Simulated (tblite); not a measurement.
**Frequency calculation of C2H8O2Si**

System: C2H8O2Si (Si(OMe)2H2), SMILES [H][Si]([H])(OC)OC.
Method: GFN1-xTB, R-SCC (tblite 0.8.0).

The geometry was optimised with GFN1-xTB.

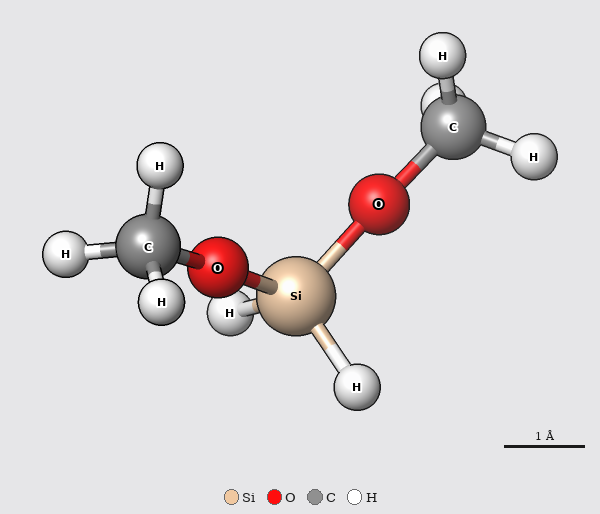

The structure as given in the input (ball-and-stick view, seen at a tilt). Bond lengths as drawn: C–H 1.10 Å, C–O 1.40 Å, H–Si 1.44 Å and O–Si 1.61 Å.

## The input (calc.py)
```python
import json
import numpy as np
from tblite.interface import Calculator
from ase.data import atomic_masses

symbols = ["Si", "O", "C", "H", "H", "H", "O", "C", "H", "H", "H", "H", "H"]
numbers = np.array([14, 8, 6, 1, 1, 1, 8, 6, 1, 1, 1, 1, 1])
positions = np.array([  # bohr
    [-1.658522, 0.076277, -1.179788],
    [-1.797904, 0.040465, 1.855613],
    [-2.025199, 0.010662, 4.493383],
    [-3.082901, 1.669189, 5.145159],
    [-0.150101, 0.034718, 5.374597],
    [-3.024737, -1.695984, 5.111883],
    [1.162085, -0.006096, -2.307314],
    [3.577452, -0.081706, -3.389008],
    [3.807758, -1.803233, -4.519159],
    [5.026662, -0.063920, -1.908372],
    [3.869093, 1.560400, -4.618821],
    [-2.771077, 2.428878, -1.997786],
    [-2.932604, -2.169647, -2.060351],
])

tb = Calculator("GFN1-xTB", numbers, positions, charge=0, uhf=0)
tb.set("verbosity", 0)
tb.set("accuracy", 0.01)
result = tb.singlepoint()
h = 0.002  # bohr
n = positions.size
H, D = np.zeros((n, n)), np.zeros((n, 3))
for a in range(n):
    g, d = [], []
    for sign in (1, -1):
        x = positions.ravel().copy()
        x[a] += sign * h
        tb.update(x.reshape(-1, 3))
        y = tb.singlepoint()
        g.append(y.get('gradient').ravel())
        d.append(y.get('dipole'))
    H[a], D[a] = (g[0] - g[1]) / (2 * h), (d[0] - d[1]) / (2 * h)
mass = np.repeat(atomic_masses[numbers], 3)
H = (H + H.T) / 2 / np.sqrt(np.outer(mass, mass))
# project out translations and rotations
com = positions - atomic_masses[numbers] @ positions / atomic_masses[numbers].sum()
T = [np.tile(v, len(numbers)) for v in np.eye(3)] + [np.cross(com, v).ravel() for v in np.eye(3)]
U, sv, _ = np.linalg.svd((np.array(T) * np.sqrt(mass)).T)
Q = U[:, (sv > 1e-3 * sv.max()).sum():]
w, V = np.linalg.eigh(Q.T @ H @ Q)
freq = np.sign(w) * np.sqrt(np.abs(w)) * 5140.487
inten = (((Q @ V).T / np.sqrt(mass)) @ D) ** 2
inten = inten.sum(axis=1) * 974.88
print(f"E = {result.get('energy'):.8f} Eh, max gradient {np.abs(result.get('gradient')).max():.2e} Eh/bohr")
print("mode   frequency/cm^-1   IR/(km/mol)")
for i, (v, s) in enumerate(zip(freq, inten), 1):
    print(f"{i:4d} {v:14.2f} {s:14.3f}")
zpe = freq[freq > 0].sum() / 2 / 219474.63
print(f"imaginary modes: {(freq < -10).sum()}, zero-point energy {zpe:.6f} Eh = {zpe * 627.5095:.4f} kcal/mol")
out = {k: np.asarray(result.get(k)).tolist() for k in ("energy", "gradient", "charges", "dipole", "orbital-energies", "orbital-occupations")}
out.update(symbols=symbols, positions=(positions * 0.529177210903).tolist(), frequencies=freq.tolist(), intensities=inten.tolist(), zpe=zpe)
json.dump(out, open("results.json", "w"))
```

Hardware: 1 thread of Intel Xeon (Emerald Rapids), 16 GiB of memory available, shared host.

Launch command:
```bash
python calc.py
```

## The program's output
```
E = -19.97115014 Eh, max gradient 2.92e-05 Eh/bohr
mode   frequency/cm^-1   IR/(km/mol)
   1          55.80          0.076
   2          59.23          0.377
   3         100.04          4.123
   4         156.53         17.995
   5         158.49          5.102
   6         162.53          0.009
   7         275.79         43.597
   8         593.85        267.457
   9         636.63         64.154
  10         723.12          0.002
  11         730.47         35.829
  12         853.23        337.867
  13         883.84        221.429
  14        1189.03          0.018
  15        1189.07          0.048
  16        1189.74          0.000
  17        1190.10          0.020
  18        1293.15        484.240
  19        1301.25        144.514
  20        1452.07          1.059
  21        1452.84          6.369
  22        1480.29          6.338
  23        1480.33          3.970
  24        1480.54          2.174
  25        1480.61          7.981
  26        2237.37        289.556
  27        2262.27         71.623
  28        2985.07         81.683
  29        2986.74         21.917
  30        3013.77         22.350
  31        3014.12         35.685
  32        3015.24         21.033
  33        3015.67         36.226
imaginary modes: 0, zero-point energy 0.100465 Eh = 63.0425 kcal/mol
```

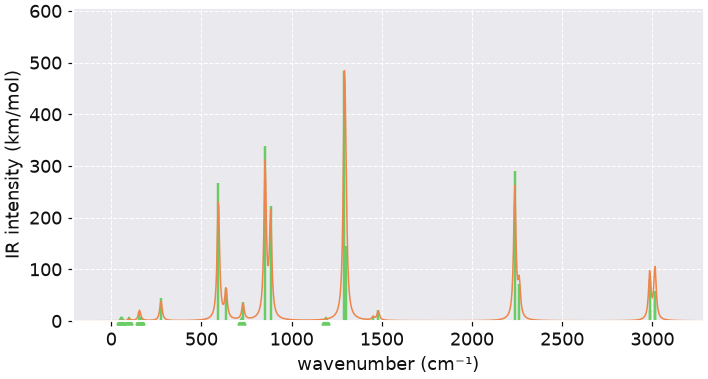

Harmonic infrared spectrum, unscaled: sticks (degenerate modes added up, dark ones marked on the axis) with a Lorentzian envelope of 16 cm⁻¹ full width, scaled to the tallest stick. 33 modes from 56 to 3016 cm⁻¹, none imaginary. The strongest line is at 1293 cm⁻¹ (484 km/mol).

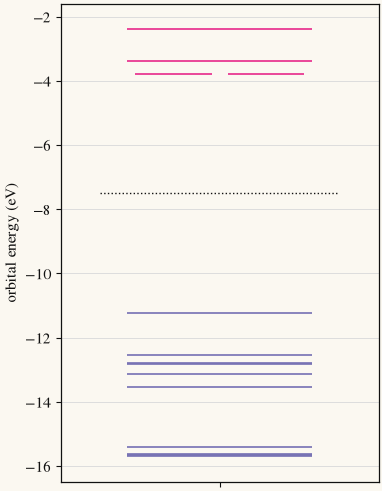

Orbital energies near the frontier; the dotted line parts filled from empty levels, and levels within 0.02 eV of each other stand side by side. Highest filled −11.22 eV, lowest empty −3.79 eV, 7.43 eV apart.

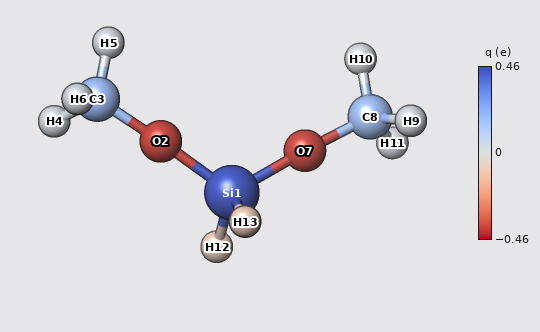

Mulliken charges, as the colour of each atom (ball-and-stick view, seen at a tilt; atoms are numbered from 1 in the order of the input). By element: Si +0.44, O −0.39, C +0.18 and H −0.07 to +0.02 e.

## Key numbers

```json
{"quantity": "outcome", "value": "converged"}
{"quantity": "total energy", "value": "−19.971150 hartree"}
{"quantity": "basis functions", "value": "41"}
{"quantity": "largest force", "value": "0.002 eV/Å"}
{"quantity": "HOMO", "value": "−11.22 eV"}
{"quantity": "LUMO", "value": "−3.79 eV"}
{"quantity": "zero-point energy", "value": "0.100465 hartree"}
{"quantity": "dipole moment", "value": "1.99 D"}
{"quantity": "wavenumbers, lowest and highest", "value": "56 and 3016 cm⁻¹"}
{"quantity": "wall time", "value": "0.6 s"}
{"quantity": "peak memory", "value": "0.07 GiB"}
```

## Notes

Settings chosen away from the usual ones: displacement.
